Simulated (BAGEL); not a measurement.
**C3H4F2 (SMILES C/C(F)=C\F) at B3LYP/def2-SVP (density fitting with qzvpp-jkfit)**

Aim: the energy change on altering one bond length of C3H4F2 at B3LYP/def2-SVP (density fitting with qzvpp-jkfit), from 2 runs. 

The calculation is run with BAGEL 1.2.2.

## 1. The system as given

C3H4F2 has 9 atoms, charge 0, and is taken as a singlet. SMILES: `C/C(F)=C\F`. Geometry: relaxed at GFN2-xTB.

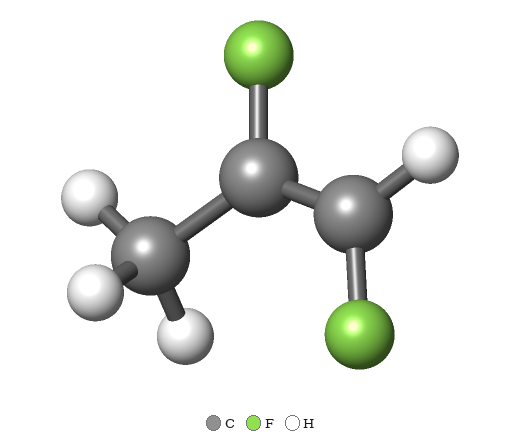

The structure, seen from a chosen angle (carbon grey, fluorine green, hydrogen white).

## 2. A single-point energy at B3LYP/def2-SVP (density fitting with qzvpp-jkfit)

job.json reads:

```json
{ "bagel" : [

{
  "title" : "molecule",
  "basis" : "svp",
  "df_basis" : "qzvpp-jkfit",
  "angstrom" : true,
  "geometry" : [
    { "atom" : "C", "xyz" : [   -0.061960,   -0.863120,   -0.765330 ] },
    { "atom" : "C", "xyz" : [    0.387920,    0.017080,    0.350140 ] },
    { "atom" : "F", "xyz" : [    1.507520,   -0.387770,    0.986750 ] },
    { "atom" : "C", "xyz" : [   -0.180700,    1.134260,    0.777980 ] },
    { "atom" : "F", "xyz" : [   -1.295560,    1.600020,    0.193990 ] },
    { "atom" : "H", "xyz" : [   -1.068130,   -1.232650,   -0.574760 ] },
    { "atom" : "H", "xyz" : [    0.617450,   -1.705420,   -0.857910 ] },
    { "atom" : "H", "xyz" : [   -0.078520,   -0.309430,   -1.702290 ] },
    { "atom" : "H", "xyz" : [    0.171970,    1.747040,    1.591430 ] }
  ]
},
{ "title" : "ks", "xc_func" : "b3lyp" },
{ "title" : "print", "file" : "orbitals.molden", "orbitals" : true }

]}
```

Command:

```console
$ BAGEL_NUM_THREADS=1 BAGEL job.json > job.out
```

Output:

```text
* using 1 threads per process

  ===============================================================
  ===============================================================

  *** Geometry ***

  { "atom" : "C", "xyz" : [     -0.117087,     -1.631060,     -1.446264 ] },
  { "atom" : "C", "xyz" : [      0.733063,      0.032277,      0.661669 ] },
  { "atom" : "F", "xyz" : [      2.848800,     -0.732779,      1.864687 ] },
  { "atom" : "C", "xyz" : [     -0.341474,      2.143441,      1.470169 ] },
  { "atom" : "F", "xyz" : [     -2.448254,      3.023600,      0.366588 ] },
  { "atom" : "H", "xyz" : [     -2.018473,     -2.329371,     -1.086139 ] },
  { "atom" : "H", "xyz" : [      1.166811,     -3.222777,     -1.621215 ] },
  { "atom" : "H", "xyz" : [     -0.148381,     -0.584738,     -3.216862 ] },
  { "atom" : "H", "xyz" : [      0.324976,      3.301427,      3.007367 ] },

  Number of auxiliary basis functions:      451

  Since a DF basis is specified, we compute 2- and 3-index integrals:
    o Being stored without compression. Storage requirement is 0.029 GB

  Number of basis functions:       90
  Number of electrons      :       40

    * METHOD: MOLECULE                             0.19

  *** Kohn-Sham DFT ***

    * Removing 16919 points whose weight is below 1.00e-10
    * Grid points: 117235

  === Nuclear Repulsion ===
   172.5128260046

       - DIIS with orbital gradients will be used.

  === KS iteration (b3lyp / svp) ===
      0       -277.58954807          0.12558596           0.38
      1       -188.78156005          0.16948121           0.36
      2       -234.68605969          0.17061606           0.35
      3       -298.19749093          0.10251823           0.35
      4       -311.12294139          0.07362495           0.35
      5       -315.93210992          0.01952291           0.36
      6       -315.99817958          0.01582345           0.37
      7       -316.10065566          0.00731399           0.36
      8       -316.12943392          0.00229488           0.36
      9       -316.12967415          0.00227633           0.36
     10       -316.13243876          0.00034970           0.36
     11       -316.13248085          0.00019186           0.36
     12       -316.13250172          0.00001787           0.36
     13       -316.13250186          0.00000535           0.36
     14       -316.13250187          0.00000247           0.36
     15       -316.13250187          0.00000074           0.36
     16       -316.13250187          0.00000029           0.36
     17       -316.13250187          0.00000018           0.36
     18       -316.13250187          0.00000005           0.36
     19       -316.13250187          0.00000001           0.36
    * SCF iteration converged.

    * Permanent dipole moment:
           (    0.038266,     0.191737,     0.190067) a.u.

    * METHOD: KS                                   7.77

    * METHOD: PRINT                                0.01

  ===============================================================
```

It took 8.4 s on 1 thread of Arm Neoverse V2, shared host; peak memory 0.48 GiB.

## 3. The distorted shape at the same level

input.json reads:

```json
{ "bagel": [

{
  "title": "molecule",
  "basis": "svp",
  "df_basis": "qzvpp-jkfit",
  "angstrom": true,
  "geometry": [
    { "atom": "C", "xyz": [       0.441092,      -0.678367,      -0.860609 ] },
    { "atom": "C", "xyz": [       0.890972,       0.201833,       0.254861 ] },
    { "atom": "F", "xyz": [       2.010572,      -0.203017,       0.891471 ] },
    { "atom": "C", "xyz": [       0.322352,       1.319013,       0.682701 ] },
    { "atom": "F", "xyz": [      -0.792508,       1.784773,       0.098711 ] },
    { "atom": "H", "xyz": [      -1.068130,      -1.232650,      -0.574760 ] },
    { "atom": "H", "xyz": [       1.120502,      -1.520667,      -0.953189 ] },
    { "atom": "H", "xyz": [       0.424532,      -0.124677,      -1.797569 ] },
    { "atom": "H", "xyz": [       0.675022,       1.931793,       1.496151 ] }
  ]
},

{
  "title": "ks",
  "xc_func": "b3lyp"
},

{
  "title": "print",
  "file": "orbitals.molden",
  "orbitals": true
}

]}
```

Command:

```console
$ BAGEL_NUM_THREADS=1 BAGEL input.json > input.out
```

Output:

```text
* using 1 threads per process

  ===============================================================
  ===============================================================

  *** Geometry ***

  { "atom" : "C", "xyz" : [      0.833543,     -1.281928,     -1.626315 ] },
  { "atom" : "C", "xyz" : [      1.683693,      0.381409,      0.481617 ] },
  { "atom" : "F", "xyz" : [      3.799430,     -0.383647,      1.684636 ] },
  { "atom" : "C", "xyz" : [      0.609157,      2.492573,      1.290118 ] },
  { "atom" : "F", "xyz" : [     -1.497623,      3.372732,      0.186537 ] },
  { "atom" : "H", "xyz" : [     -2.018473,     -2.329371,     -1.086139 ] },
  { "atom" : "H", "xyz" : [      2.117442,     -2.873644,     -1.801266 ] },
  { "atom" : "H", "xyz" : [      0.802249,     -0.235605,     -3.396913 ] },
  { "atom" : "H", "xyz" : [      1.275607,      3.650560,      2.827316 ] },

  Number of auxiliary basis functions:      451

  Since a DF basis is specified, we compute 2- and 3-index integrals:
    o Being stored without compression. Storage requirement is 0.029 GB

  Number of basis functions:       90
  Number of electrons      :       40

    * METHOD: MOLECULE                             0.19

  *** Kohn-Sham DFT ***

    * Removing 16293 points whose weight is below 1.00e-10
    * Grid points: 117861

  === Nuclear Repulsion ===
   170.7802847054

       - DIIS with orbital gradients will be used.

  === KS iteration (b3lyp / svp) ===
      0       -278.07800597          0.12463113           0.38
      1       -193.50252248          0.17898130           0.36
      2       -237.16396830          0.16782741           0.36
      3       -300.68635021          0.09860059           0.36
      4       -312.68409847          0.07526442           0.36
      5       -315.14131873          0.03615818           0.36
      6       -315.71964150          0.02524795           0.36
      7       -316.01909193          0.00870942           0.36
      8       -316.03660631          0.00672948           0.36
      9       -316.05672261          0.00316230           0.37
     10       -316.06232326          0.00034061           0.36
     11       -316.06240904          0.00006501           0.36
     12       -316.06240989          0.00005147           0.37
     13       -316.06241121          0.00001713           0.36
     14       -316.06241139          0.00000346           0.36
     15       -316.06241139          0.00000127           0.37
     16       -316.06241139          0.00000073           0.37
     17       -316.06241139          0.00000023           0.36
     18       -316.06241139          0.00000006           0.36
     19       -316.06241139          0.00000002           0.37
     20       -316.06241139          0.00000001           0.37
    * SCF iteration converged.

    * Permanent dipole moment:
           (   -0.102078,     0.047732,     0.147580) a.u.

    * METHOD: KS                                   8.23

    * METHOD: PRINT                                0.01

  ===============================================================
```

Run time: 8.7 s. Hardware: 1 thread of Arm Neoverse V2, shared host; peak memory 0.48 GiB.

## 4. Summary of results

At B3LYP/def2-SVP (density fitting with qzvpp-jkfit):

| quantity | value |
| --- | --- |
| first shape: total energy | -316.13250 Eh |
| first shape: dipole moment | 0.69 D |
| first shape: HOMO energy | -6.71 eV |
| first shape: LUMO energy | 0.46 eV |
| first shape: HOMO–LUMO gap | 7.17 eV |
| distorted shape: total energy | -316.06241 Eh |
| distorted shape: dipole moment | 0.47 D |
| distorted shape: HOMO energy | -6.76 eV |
| distorted shape: LUMO energy | -1.11 eV |
| distorted shape: HOMO–LUMO gap | 5.65 eV |
| energy change with the C1–H6 bond stretched from 1.089 to 1.633 Å | 1.907 eV |

**Reading.** With the C1–H6 bond stretched from 1.089 to 1.633 Å the energy rises by 1.91 eV (44 kcal/mol). The first shape isn't relaxed at this level, so the change isn't measured from a minimum.
